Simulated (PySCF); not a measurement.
**C3H4F2S: density, localisation and related maps**

```yaml
atoms:
  - { symbol: F, position_ang: [-1.9884, -0.8641, -0.5938] }
  - { symbol: C, position_ang: [-1.0534, -0.4454, 0.2960] }
  - { symbol: C, position_ang: [-0.1330, 0.6451, -0.2430] }
  - { symbol: C, position_ang: [1.1869, -0.0659, 0.0397] }
  - { symbol: F, position_ang: [1.9889, -0.1894, -1.0490] }
  - { symbol: S, position_ang: [0.3395, -1.6060, 0.5524] }
  - { symbol: H, position_ang: [-1.5702, -0.2124, 1.2399] }
  - { symbol: H, position_ang: [-0.2516, 1.6433, 0.2036] }
  - { symbol: H, position_ang: [-0.2700, 0.7160, -1.3311] }
  - { symbol: H, position_ang: [1.7925, 0.3573, 0.8556] }
```

Geometry: PBE0-D3(BJ)/def2-SVP.

All numbers below come from B3LYP/def2-SVPD, SCF density, gas phase (PySCF 2.14.0).

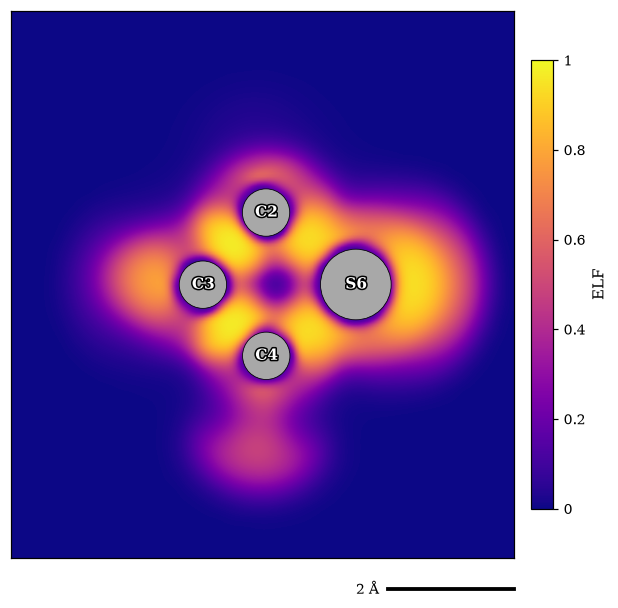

Figure 1. ELF on the plane of atoms C3, C2 and S6. Grey discs cover the atomic cores.

**Interpret the plot.**

The section cuts through C and S sites.
C–C (1.53 Å): the ELF peaks at about 0.95 between the atoms (localised, covalent bonding).
C–S (1.83 Å): the ELF peaks at about 0.90 between the atoms; localised, covalent bonding.
The ELF also peaks beside S6, away from the bonds: lone-pair regions.

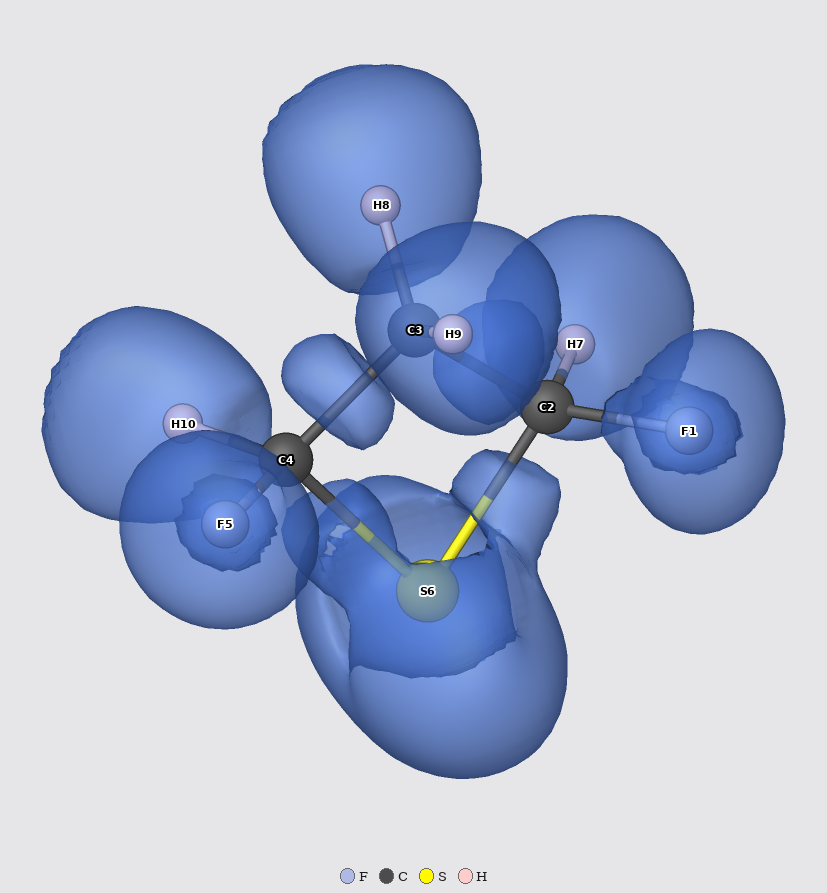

Figure 2. Isosurface of the electron localisation function at 0.75 (blue), seen at an oblique angle. Core shells and regions of very low density are left out.

**What do the ELF domains correspond to?**

At this value the surface marks out two regions between bonded C–C atoms (shared pairs), four regions around hydrogen nuclei, two regions on F in which the atom's valence shell and bonds are merged and one region on S in which the atom's valence shell and bonds are merged. Along the contacts the grid gives the following. C–F (1.36 Å): the ELF peaks at about 0.85 between the atoms: a polar covalent bond.

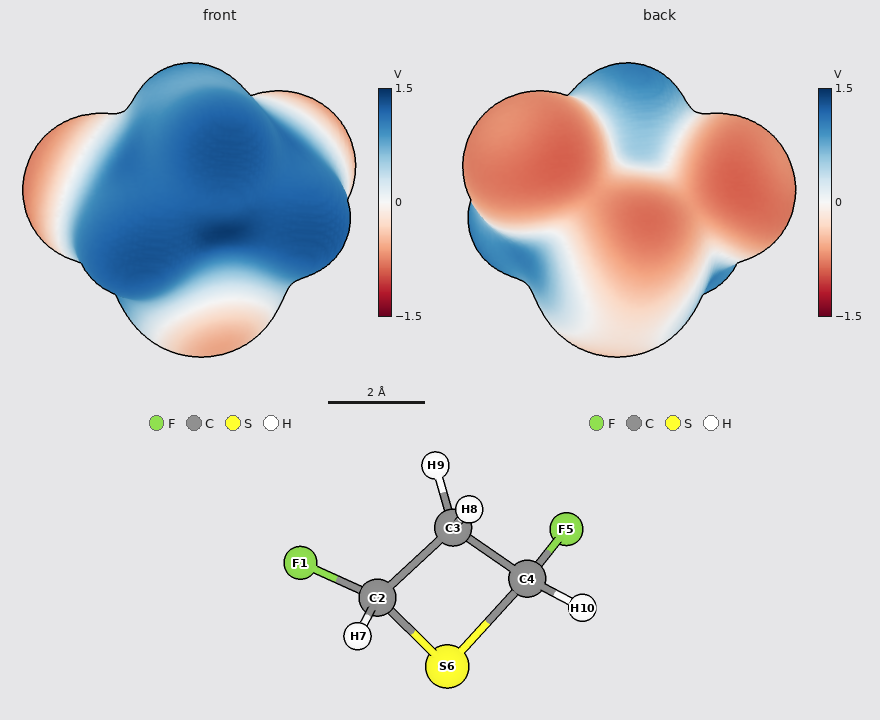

Figure 3. The electrostatic potential painted on the density surface at 0.002 e/bohr³, seen from the front and from behind; red is negative and blue positive. The bare structure is drawn below in the same view.

**Which sites attract a positive test charge, and which a negative one?**

A positive charge is drawn to the negative regions and a negative charge to the positive ones. The most negative region (about −0.9 V) lies over F1 and F5, the most positive (about +1.4 V) over C2, C3 and C4.

**How polar is the molecule by this calculation?**

Its dipole moment is 2.82 D.

The TDDFT B3LYP/def2-SVPD run behind this (10 atoms in its input) took 39 s on one thread of AMD EPYC, with a peak memory of 0.73 GiB. The host was shared with other jobs.
